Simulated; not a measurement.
System: Tl₃BiO₃, space group Cm (No. 8), 7 atoms in the cell, In3AsSe3-8 type type.

```cif
data_structure
_symmetry_space_group_name_H-M 'Cm'
_symmetry_Int_Tables_number 8
_cell_length_a 14.8224
_cell_length_b 3.3858
_cell_length_c 6.2299
_cell_angle_alpha 90.000
_cell_angle_beta 98.744
_cell_angle_gamma 90.000
_cell_volume 309.01
loop_
_atom_site_label
_atom_site_type_symbol
_atom_site_symmetry_multiplicity
_atom_site_Wyckoff_symbol
_atom_site_fract_x
_atom_site_fract_y
_atom_site_fract_z
_atom_site_occupancy
Tl1 Tl 2 a 0.23511 0.00000 0.65054 1
Tl2 Tl 2 a 0.00009 0.50000 0.69571 1
Tl3 Tl 2 a 0.14859 0.50000 0.15005 1
Bi1 Bi 2 a 0.37349 0.00000 0.17328 1
O1 O 2 a 0.00942 0.50000 0.27046 1
O2 O 2 a 0.36421 0.50000 0.95517 1
O3 O 2 a 0.11908 0.00000 0.85479 1
```

Computed with an electronic-structure code: DFT, r2SCAN+rVV10, plane waves, PAW, no spin polarisation, 8×8×6 k mesh, 500 eV cutoff.

What does the calculation give for the electronic structure?

There is a gap; over the k points computed it is 1.15 eV (indirect; the smallest direct gap is 1.44 eV). The upper group of valence states starts about 6.6 eV under the valence-band top (which lies at −0.6 eV on this axis), with a gap beneath it; it holds about 24 electrons a cell. Within the window shown, the tallest peak of the filled states lies 10.2 eV under the valence-band top, at about 38 states per eV and cell.

Spin-orbit coupling is left out, which matters for Bi and Tl.

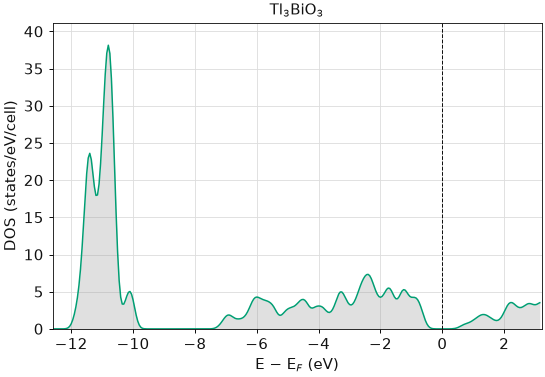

Density of states. Energies are counted from the Fermi level. The curve is built from the levels of the k mesh with Gaussians 0.3 eV wide, which also blur the band edges.

Run time: the r2SCAN+rVV10 single point behind this (7 atoms in its input) needed 51 s of wall time on 4 threads of Arm Neoverse V2. Launch command: `dft run input.yaml --threads 4 --pin off --max-ram 4608MiB --backend cpu --events-out ev --progress --plain --runs-dir out`. The host was shared, and the program was a development build.
